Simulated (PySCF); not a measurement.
**Geometry relaxation of CH$_{3}$BOSi (part 1 of 2)**

CH$_{3}$BOSi, computed with RKS PBE0-D4/def2-TZVP, density fitting (PySCF 2.14.0).

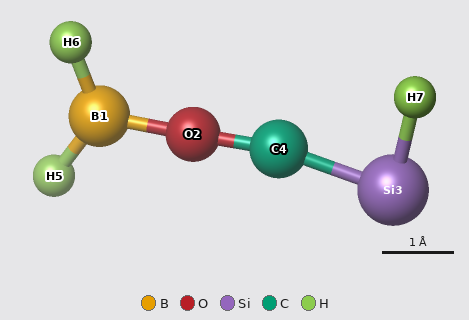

**Figure 1.** The structure as given in the input (ball-and-stick view, seen at a tilt; atoms are numbered from 1 in the order of the input). Bond lengths as drawn: B–H 1.21 Å, B–O 1.37 Å, C–O 1.25 Å, C–Si 1.73 Å and H–Si 1.54 Å.

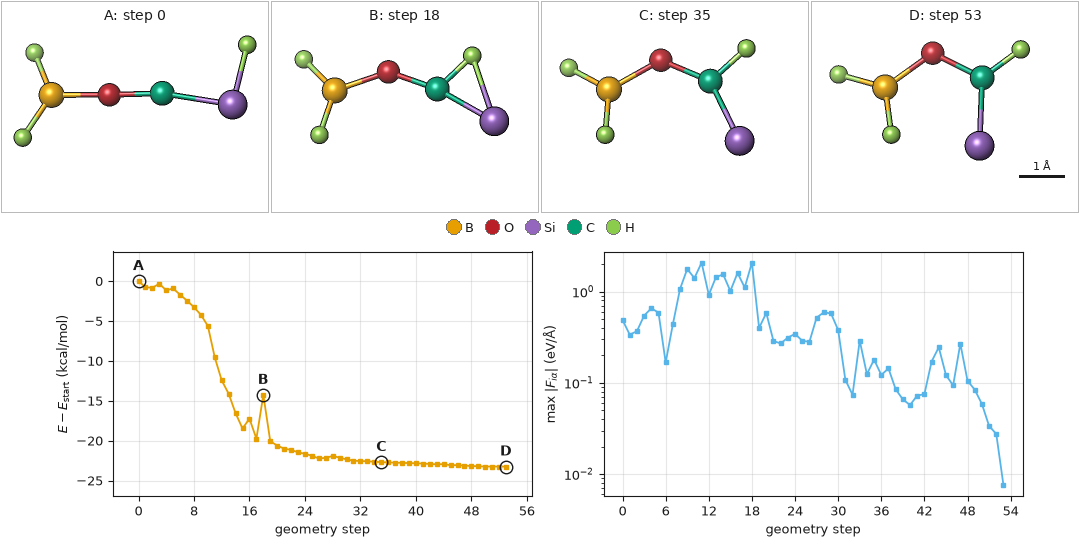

**Figure 2.** Frames of the relaxation (ball-and-stick view, seen at a tilt) above the curves, on which the letters mark them (the first geometry is step 0 here and step 1 in the log).

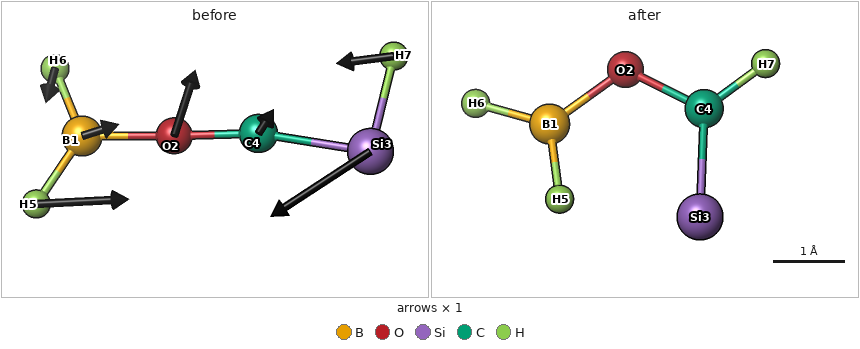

**Figure 3.** Before (left) and after (right) the relaxation, at one scale (ball-and-stick view, seen at a tilt). The black arrows give the displacements, at true length. Over 53 geometry steps the energy falls by 23.2 kcal/mol. The largest force component goes from 0.49 to 0.0076 eV/Å. Si3 moves most after the best rigid fit: 1.71 Å. Largest moves by element: Si 1.71 Å, H 1.38 Å, O 1.08 Å, B 0.57 Å, C 0.44 Å. Among the contacts that change: C4–H7 2.220 → 1.088 Å, Si3–H7 1.539 → 2.543 Å, O2–C4 1.246 → 1.402 Å, B1–H5 1.212 → 1.246 Å. New bonds form: C4–H7 (2.22 → 1.09 Å). Bonds break: Si3–H7 (1.54 → 2.54 Å). Among the angles that change: B1–O2–C4 178.5° → 112.4°, O2–C4–Si3 168.6° → 122.3°, H5–B1–H6 126.9° → 120.7°. (Atoms are counted from 1 in the order of the input.)

The input and output of the run follow.

### Input file
```python
import json, numpy as np
from pyscf import gto, scf, dft, mp, cc
EV, BOHR = 27.211386245988, 0.529177210903
mol = gto.M(atom="""
B -0.692230 1.229553 0.821464
O -0.197578 0.189600 0.085762
Si 0.636432 -2.081350 -1.621054
C 0.281609 -0.756477 -0.568550
H -1.839287 1.549147 0.597197
H 0.060462 1.734180 1.625638
H 2.035346 -2.054310 -0.980216
""", basis="def2-tzvp", charge=0, spin=0, max_memory=4335, verbose=0)
def mean_field(mol, dm=None):
    mf = dft.RKS(mol, xc="pbe0").density_fit()
    mf.conv_tol = 1e-9; mf.grids.level = 4
    mf.kernel(dm0=dm)
    if not mf.converged: mf = mf.newton().run(mf.mo_coeff, mf.mo_occ)
    assert mf.converged
    return mf
def d4(mol):
    from pyscf.dispersion.dftd4 import DFTD4Dispersion
    real = gto.M(atom=[(mol.atom_pure_symbol(i), mol.atom_coord(i)) for i in range(7)], unit='B', charge=mol.charge, spin=None, basis='def2-svp', verbose=0)
    r = DFTD4Dispersion(real, xc="pbe0", atm=True).get_dispersion(grad=True); return r["energy"], r["gradient"]
def energy_and_gradient(mol, dm=None):
    mf = mean_field(mol, dm); e, g = d4(mol)
    return mf, (mf.e_tot + e) * EV, (mf.nuc_grad_method().kernel()[:7] + g) * EV / BOHR
out = {}
# rational-function steps on a BFGS-updated Hessian; the first Hessian (eV/A^2) comes from GFN2-xTB
H = np.load("h0.npy"); x = mol.atom_coords(unit="A").ravel(); dm = old = None; trust = 0.2; steps = []
for it in range(90):
    mol.set_geom_(x.reshape(-1, 3), unit="A"); mf, e, g = energy_and_gradient(mol, dm); g = g.ravel(); dm = mf.make_rdm1()
    print(f"relax step {it + 1}: E = {e:.6f} eV, largest force component {abs(g).max():.4f} eV/A", flush=True); steps.append([e, x.reshape(-1, 3).tolist(), (-g).reshape(-1, 3).tolist()])
    if abs(g).max() < 0.008: out['converged'] = True; break
    if old is not None:
        s, z = x - old[0], g - old[1]
        if s @ z > 1e-8: H = H + np.outer(z, z) / (s @ z) - np.outer(H @ s, H @ s) / (s @ H @ s)
        trust = max(0.03, trust / 2) if e > old[2] + 1e-4 else min(0.35, trust * 1.3)
    w, V = np.linalg.eigh(H); w = np.maximum(abs(w), 0.08); f = V.T @ g; M = np.diag(np.append(w, 0.0)); M[-1, :-1] = M[:-1, -1] = f
    dx = V @ (-f / (w - np.linalg.eigvalsh(M)[0])); big = np.linalg.norm(dx.reshape(-1, 3), axis=1).max(); dx *= min(1, trust / big)
    old = (x, g, e); x = x + dx
out.update(energy=e, forces=steps[-1][2], positions=steps[-1][1], steps=steps)
out['s2'] = mf.spin_square()[0]; out['nelec'] = mol.nelec
print(f"Total energy {out['energy']:.6f} eV, <S^2> {out['s2']:.4f}")
json.dump(out, open("out.json", "w"), default=float)
```

Launched with:
```bash
OMP_NUM_THREADS=2 python run.py
```

### The program's output
```
relax step 1: E = -11677.342071 eV, largest force component 0.4889 eV/A
relax step 2: E = -11677.375111 eV, largest force component 0.3375 eV/A
relax step 3: E = -11677.377836 eV, largest force component 0.3680 eV/A
relax step 4: E = -11677.356076 eV, largest force component 0.5456 eV/A
relax step 5: E = -11677.392049 eV, largest force component 0.6553 eV/A
relax step 6: E = -11677.381889 eV, largest force component 0.5892 eV/A
relax step 7: E = -11677.415872 eV, largest force component 0.1673 eV/A
relax step 8: E = -11677.447998 eV, largest force component 0.4380 eV/A
relax step 9: E = -11677.483669 eV, largest force component 1.0700 eV/A
relax step 10: E = -11677.525163 eV, largest force component 1.7664 eV/A
relax step 11: E = -11677.585463 eV, largest force component 1.4068 eV/A
relax step 12: E = -11677.756666 eV, largest force component 2.0748 eV/A
relax step 13: E = -11677.881782 eV, largest force component 0.9212 eV/A
relax step 14: E = -11677.953909 eV, largest force component 1.4409 eV/A
relax step 15: E = -11678.059937 eV, largest force component 1.5431 eV/A
relax step 16: E = -11678.142696 eV, largest force component 1.0151 eV/A
relax step 17: E = -11678.089415 eV, largest force component 1.5984 eV/A
relax step 18: E = -11678.198213 eV, largest force component 1.1101 eV/A
relax step 19: E = -11677.960596 eV, largest force component 2.0777 eV/A
relax step 20: E = -11678.211862 eV, largest force component 0.4000 eV/A
relax step 21: E = -11678.235732 eV, largest force component 0.5830 eV/A
relax step 22: E = -11678.252141 eV, largest force component 0.2875 eV/A
relax step 23: E = -11678.259105 eV, largest force component 0.2702 eV/A
relax step 24: E = -11678.272279 eV, largest force component 0.3129 eV/A
relax step 25: E = -11678.280398 eV, largest force component 0.3443 eV/A
relax step 26: E = -11678.290877 eV, largest force component 0.2896 eV/A
relax step 27: E = -11678.305811 eV, largest force component 0.2812 eV/A
relax step 28: E = -11678.302349 eV, largest force component 0.5192 eV/A
relax step 29: E = -11678.292451 eV, largest force component 0.5912 eV/A
relax step 30: E = -11678.300944 eV, largest force component 0.5770 eV/A
relax step 31: E = -11678.310737 eV, largest force component 0.3798 eV/A
relax step 32: E = -11678.317975 eV, largest force component 0.1080 eV/A
relax step 33: E = -11678.319762 eV, largest force component 0.0741 eV/A
relax step 34: E = -11678.320990 eV, largest force component 0.2905 eV/A
relax step 35: E = -11678.323691 eV, largest force component 0.1245 eV/A
relax step 36: E = -11678.325490 eV, largest force component 0.1798 eV/A
relax step 37: E = -11678.327247 eV, largest force component 0.1221 eV/A
relax step 38: E = -11678.328562 eV, largest force component 0.1440 eV/A
relax step 39: E = -11678.329552 eV, largest force component 0.0852 eV/A
relax step 40: E = -11678.330941 eV, largest force component 0.0659 eV/A
relax step 41: E = -11678.331999 eV, largest force component 0.0571 eV/A
relax step 42: E = -11678.333296 eV, largest force component 0.0726 eV/A
relax step 43: E = -11678.335560 eV, largest force component 0.0751 eV/A
relax step 44: E = -11678.337552 eV, largest force component 0.1710 eV/A
relax step 45: E = -11678.336636 eV, largest force component 0.2453 eV/A
relax step 46: E = -11678.342282 eV, largest force component 0.1218 eV/A
relax step 47: E = -11678.342204 eV, largest force component 0.0937 eV/A
relax step 48: E = -11678.344461 eV, largest force component 0.2690 eV/A
relax step 49: E = -11678.346824 eV, largest force component 0.1055 eV/A
relax step 50: E = -11678.348318 eV, largest force component 0.0843 eV/A
relax step 51: E = -11678.349495 eV, largest force component 0.0587 eV/A
relax step 52: E = -11678.349609 eV, largest force component 0.0338 eV/A
relax step 53: E = -11678.349686 eV, largest force component 0.0275 eV/A
relax step 54: E = -11678.349717 eV, largest force component 0.0076 eV/A
Total energy -11678.349717 eV, <S^2> 0.0000
```

### Trajectory as extended XYZ (Å, eV, eV/Å), 54 frames, from step=1 to step=54
```
7
Properties=species:S:1:pos:R:3:forces:R:3 step=1 energy=-11677.34207
B    -0.6922    1.2296    0.8215    0.0858  -0.1152  -0.0752
O    -0.1976    0.1896    0.0858    0.1036  -0.1470  -0.0870
Si    0.6364   -2.0814   -1.6211    0.1194   0.4863   0.4889
C     0.2816   -0.7565   -0.5685   -0.1904   0.0632  -0.0223
H    -1.8393    1.5491    0.5972    0.4787  -0.1352   0.0984
H     0.0605    1.7342    1.6256   -0.3170  -0.2088  -0.3374
H     2.0353   -2.0543   -0.9802   -0.2801   0.0569  -0.0656
7
Properties=species:S:1:pos:R:3:forces:R:3 step=2 energy=-11677.37511
B    -0.6718    1.2094    0.8103   -0.0237   0.0464   0.0320
O    -0.1996    0.1796    0.0787   -0.0316  -0.0872  -0.0702
Si    0.6506   -2.0733   -1.6179   -0.1983   0.2074   0.1160
C     0.2271   -0.7644   -0.5890    0.3269  -0.3375  -0.2063
H    -1.7932    1.5364    0.6052   -0.1098   0.0359  -0.0159
H     0.0732    1.6977    1.5929    0.0772   0.0422   0.0718
H     1.9991   -1.9733   -0.9211   -0.0406   0.0931   0.0728
7
Properties=species:S:1:pos:R:3:forces:R:3 step=3 energy=-11677.37784
B    -0.6495    1.2047    0.8150   -0.0025  -0.0122   0.0006
O    -0.1882    0.1857    0.0595    0.0356   0.1408  -0.0296
Si    0.5955   -2.0993   -1.6010    0.0510   0.1074  -0.0040
C     0.2514   -0.7302   -0.6382   -0.0230  -0.3680  -0.0436
H    -1.7742    1.5326    0.6308   -0.1111   0.0371  -0.0144
H     0.1026    1.6778    1.5992    0.0921   0.0500   0.0795
H     1.9486   -1.9547   -0.9051   -0.0420   0.0450   0.0117
7
Properties=species:S:1:pos:R:3:forces:R:3 step=4 energy=-11677.35608
B    -0.5975    1.1934    0.8170    0.0891  -0.1768  -0.1238
O    -0.1915    0.1341    0.0707   -0.0388   0.2938   0.5456
Si    0.5503   -2.0374   -1.7140    0.4881  -0.3808   0.0741
C     0.2024   -0.8507   -0.5633   -0.3571   0.3112  -0.3545
H    -1.7118    1.5759    0.6277    0.0570  -0.0170   0.0165
H     0.1892    1.6545    1.5839   -0.0109  -0.0154  -0.0176
H     1.8477   -1.8457   -0.8587   -0.2273  -0.0149  -0.1401
7
Properties=species:S:1:pos:R:3:forces:R:3 step=5 energy=-11677.39205
B    -0.5759    1.1789    0.8330    0.0372  -0.1203  -0.1071
O    -0.1804    0.1347    0.0598    0.0055  -0.1996  -0.1014
Si    0.5460   -2.0975   -1.7036    0.4520  -0.2558  -0.0019
C     0.1353   -0.8288   -0.6649    0.0666   0.6553   0.5006
H    -1.7064    1.5506    0.6922    0.1698  -0.0408   0.0408
H     0.2391    1.6378    1.5816   -0.1227  -0.0722  -0.1104
H     1.8317   -1.7516   -0.8335   -0.6077   0.0336  -0.2203
7
Properties=species:S:1:pos:R:3:forces:R:3 step=6 energy=-11677.38189
B    -0.5639    1.1800    0.8595   -0.0728   0.1490   0.1078
O    -0.1594    0.1661    0.0709    0.1808  -0.3305  -0.4054
Si    0.5183   -2.0921   -1.6921   -0.5892  -0.0140  -0.3698
C     0.1744   -0.7528   -0.6960   -0.0976   0.0448   0.2853
H    -1.6863    1.5574    0.7187    0.0274  -0.0077   0.0065
H     0.2303    1.6131    1.6343    0.0008  -0.0077  -0.0029
H     1.7798   -1.8476   -0.9290    0.5513   0.1659   0.3786
7
Properties=species:S:1:pos:R:3:forces:R:3 step=7 energy=-11677.41587
B    -0.5532    1.1651    0.8526   -0.0408   0.0732   0.0510
O    -0.1591    0.1470    0.0613    0.1126  -0.1222  -0.1593
Si    0.5203   -2.0916   -1.7165   -0.1270  -0.0576  -0.1673
C     0.1566   -0.7797   -0.7005   -0.0163  -0.0400   0.1100
H    -1.6728    1.5486    0.7160   -0.0012   0.0074   0.0062
H     0.2464    1.5948    1.6225    0.0180  -0.0013   0.0100
H     1.7575   -1.7592   -0.8678    0.0555   0.1403   0.1493
7
Properties=species:S:1:pos:R:3:forces:R:3 step=8 energy=-11677.44800
B    -0.5261    1.1477    0.8492   -0.0295  -0.0355  -0.0441
O    -0.1472    0.1252    0.0519    0.0564  -0.0185  -0.0160
Si    0.5075   -2.0968   -1.7530    0.1858  -0.0646   0.0090
C     0.1278   -0.8115   -0.7188    0.2010  -0.0260   0.1032
H    -1.6420    1.5455    0.7190    0.0027   0.0142   0.0139
H     0.2819    1.5675    1.6162    0.0223  -0.0003   0.0096
H     1.6955   -1.6520   -0.7966   -0.4380   0.1305  -0.0758
7
Properties=species:S:1:pos:R:3:forces:R:3 step=9 energy=-11677.48367
B    -0.4901    1.1254    0.8430   -0.0621  -0.1895  -0.1963
O    -0.1206    0.0969    0.0457   -0.0763   0.1683   0.2001
Si    0.4816   -2.1076   -1.7954    0.4243  -0.0514   0.1895
C     0.0999   -0.8560   -0.7335    0.7439  -0.0219   0.1617
H    -1.6054    1.5288    0.7218   -0.0133   0.0335   0.0286
H     0.3240    1.5473    1.6013    0.0536   0.0156   0.0291
H     1.6088   -1.5095   -0.7151   -1.0700   0.0451  -0.4132
7
Properties=species:S:1:pos:R:3:forces:R:3 step=10 energy=-11677.52516
B    -0.4183    1.1025    0.8470   -0.1851  -0.5351  -0.5413
O    -0.0540    0.0631    0.0527   -0.3936   0.4683   0.5618
Si    0.3860   -2.1122   -1.8839    0.3796  -0.0608   0.2944
C     0.0717   -0.9267   -0.7375    1.7664   0.3387   0.4538
H    -1.5327    1.5166    0.7317   -0.0159   0.0606   0.0621
H     0.4003    1.5286    1.5977    0.0947   0.0392   0.0457
H     1.4455   -1.3483   -0.6402   -1.6462  -0.3109  -0.8765
7
Properties=species:S:1:pos:R:3:forces:R:3 step=11 energy=-11677.58546
B    -0.3667    1.0895    0.8398   -0.2706  -0.7484  -0.7742
O     0.0638    0.0533    0.0723   -0.6469   1.0789   1.2062
Si    0.2762   -2.0928   -1.9856   -0.0219   0.3272   0.7681
C     0.1223   -0.9799   -0.7077    1.4068   0.2167  -0.3482
H    -1.4731    1.5053    0.6708   -0.1066   0.0739   0.0486
H     0.4020    1.5251    1.6340    0.1498   0.0943   0.0894
H     1.2774   -1.2781   -0.5554   -0.5100  -1.0421  -0.9898
7
Properties=species:S:1:pos:R:3:forces:R:3 step=12 energy=-11677.75667
B    -0.3960    1.1181    0.8356    0.1956  -0.5370  -0.3731
O     0.1206    0.1016    0.0966    0.2975   0.3770   0.9308
Si    0.2063   -2.0922   -1.9502   -0.1394   0.9669   1.3414
C     0.2337   -0.9452   -0.6469   -0.5267  -0.8529  -2.0748
H    -1.5206    1.4886    0.6692   -0.0554  -0.0755  -0.0631
H     0.3561    1.5990    1.6329   -0.0581   0.0872  -0.0230
H     1.3045   -1.4471   -0.6692    0.2859   0.0345   0.2619
7
Properties=species:S:1:pos:R:3:forces:R:3 step=13 energy=-11677.88178
B    -0.4143    1.1199    0.7825   -0.0743   0.1136   0.0373
O     0.2130    0.1598    0.0856    0.7247  -0.2140  -0.0852
Si    0.1844   -2.1810   -1.7882    0.1322   0.7451   0.4333
C     0.2905   -0.8316   -0.7560    0.0736  -0.9212   0.0982
H    -1.5581    1.4102    0.5878   -0.0503  -0.0938  -0.1143
H     0.2702    1.6604    1.6089   -0.1359   0.0115  -0.0624
H     1.3190   -1.5139   -0.5501   -0.6698   0.3592  -0.3064
7
Properties=species:S:1:pos:R:3:forces:R:3 step=14 energy=-11677.95391
B    -0.4449    1.0868    0.7624    0.6005  -0.4902  -0.2916
O     0.4426    0.1506    0.2260   -1.0195   0.2293  -0.4342
Si    0.1341   -2.1813   -1.7327   -0.1997   0.3812   0.0564
C     0.3572   -0.8690   -0.6956   -0.7113   1.3919   1.4409
H    -1.6535    1.1448    0.4939    0.9507  -0.2226   0.0475
H     0.1143    1.8705    1.5521   -0.5490  -0.6827  -0.6653
H     1.3556   -1.3773   -0.6347    0.9287  -0.6068  -0.1541
7
Properties=species:S:1:pos:R:3:forces:R:3 step=15 energy=-11678.05994
B    -0.4606    1.0718    0.7669   -0.3091   0.1104  -0.0373
O     0.3324    0.1207    0.2393    0.4698  -0.6093  -0.1986
Si    0.2184   -2.0876   -1.7489   -0.2054  -0.9487  -0.8462
C     0.3017   -0.8981   -0.6176    0.5688   1.5431   1.2512
H    -1.6235    1.1938    0.4658    0.2266  -0.1270  -0.0087
H     0.1073    1.7827    1.5539   -0.1963  -0.0460  -0.1035
H     1.4289   -1.3574   -0.6881   -0.5543   0.0773  -0.0569
7
Properties=species:S:1:pos:R:3:forces:R:3 step=16 energy=-11678.14270
B    -0.4836    1.0775    0.7210    0.1849  -0.2573  -0.2013
O     0.4096    0.1651    0.2386    0.0816   0.8166   0.9729
Si    0.2230   -2.0724   -1.7376   -0.1363   0.4414   0.2858
C     0.3995   -0.8291   -0.5994   -0.3713  -0.9013  -1.0151
H    -1.5905    1.1956    0.2702    0.1267  -0.1487  -0.0271
H    -0.0494    1.7341    1.6238   -0.1075   0.0381  -0.1210
H     1.3977   -1.4460   -0.5456    0.2220   0.0108   0.1055
7
Properties=species:S:1:pos:R:3:forces:R:3 step=17 energy=-11678.08942
B    -0.4019    1.0602    0.7673   -0.0788  -0.0717  -0.1427
O     0.5531    0.1840    0.3654   -0.4773  -1.5984  -1.5493
Si    0.0509   -1.9993   -1.8166   -0.0611   1.3745   1.1071
C     0.3462   -0.7885   -0.6156    0.3551   0.0018   0.2415
H    -1.4795    1.1264    0.2354    0.1807  -0.0943   0.0522
H    -0.0550    1.7310    1.6832   -0.0575   0.2136   0.0941
H     1.2939   -1.4891   -0.6487    0.1383   0.1745   0.1977
7
Properties=species:S:1:pos:R:3:forces:R:3 step=18 energy=-11678.19821
B    -0.4888    1.0270    0.7156    0.4691  -0.0782   0.1733
O     0.5301    0.1517    0.3744   -1.1101   0.5222  -0.0862
Si    0.1926   -1.9771   -1.7385   -0.2725   0.0941  -0.0900
C     0.4218   -0.7982   -0.5677    0.2597   0.1589   0.3867
H    -1.5850    1.0019    0.1722    0.6419  -0.1092   0.1938
H    -0.1861    1.8144    1.6089   -0.2319  -0.4915  -0.5922
H     1.4226   -1.3957   -0.5945    0.2436  -0.0968   0.0144
7
Properties=species:S:1:pos:R:3:forces:R:3 step=19 energy=-11677.96060
B    -0.4451    1.0270    0.7261   -1.0196   1.2053   0.6459
O     0.3643    0.1144    0.2783    2.0777   0.1039   0.8708
Si    0.1544   -2.0020   -1.7285   -0.3203  -0.6604  -0.7442
C     0.3895   -0.8366   -0.5755   -1.4562  -0.3446  -0.8222
H    -1.5454    1.0726    0.3636   -1.0116   0.0563  -0.3617
H     0.0127    1.7750    1.5056    0.1528   0.3925   0.4187
H     1.3786   -1.3258   -0.5980    1.5769  -0.7531  -0.0075
7
Properties=species:S:1:pos:R:3:forces:R:3 step=20 energy=-11678.21186
B    -0.4714    1.0510    0.7399   -0.0916  -0.2444  -0.1890
O     0.4457    0.1401    0.3355    0.4000   0.1741   0.1226
Si    0.1633   -2.0183   -1.7183   -0.2289   0.0531  -0.0693
C     0.3847   -0.8195   -0.5659    0.0372  -0.3654  -0.1524
H    -1.5889    1.0206    0.3241   -0.0629  -0.0112  -0.0791
H    -0.0549    1.8368    1.5188   -0.0170   0.1984   0.2074
H     1.4293   -1.3869   -0.6631   -0.0369   0.1953   0.1603
```

The PBE0-D4/def2-TZVP run behind this (7 atoms in its input) took 13 min (wall time) on 2 threads of Arm Neoverse V1. The host was shared with other jobs, which can slow a run.
